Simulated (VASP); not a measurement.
# Band structure of BAs(110)

BAs(110) as a slab 14 Å thick; a = 3.380 Å and b = 4.780 Å in the plane. These bands were taken from a PBEsol calculation by VASP (a plane-wave cutoff of 360 eV and 7 × 5 × 1 k-points). Dots are the computed points. Zero is the top of the valence band.

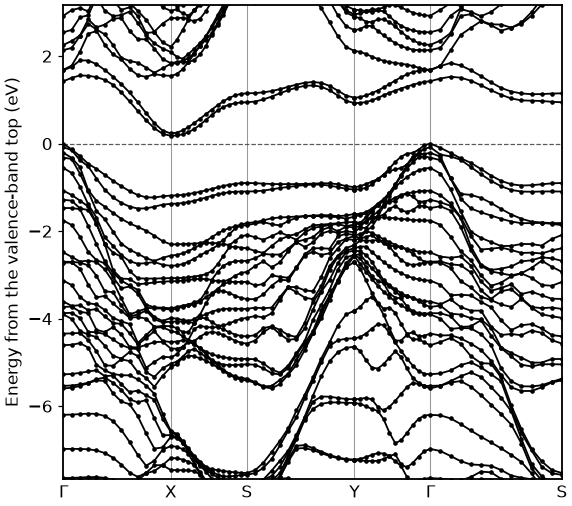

On the lines shown, the highest filled state is at Γ, the lowest empty one at X. The gap between them is 0.18 eV and indirect; the smallest vertical gap is 1.36 eV, at X. Its gap isn't that of the bulk: the slab is thin and has surfaces. The run leaves out spin–orbit coupling, which splits some of these bands by up to a few tenths of an eV.

Cost of the run (VASP, SCF and bands, PBEsol, BAs, 18 atoms, k-mesh 7×5×1, cutoff 360 eV): 60 s of wall time on 4 MPI ranks of Intel Xeon 6975P-C (Granite Rapids), shared host.
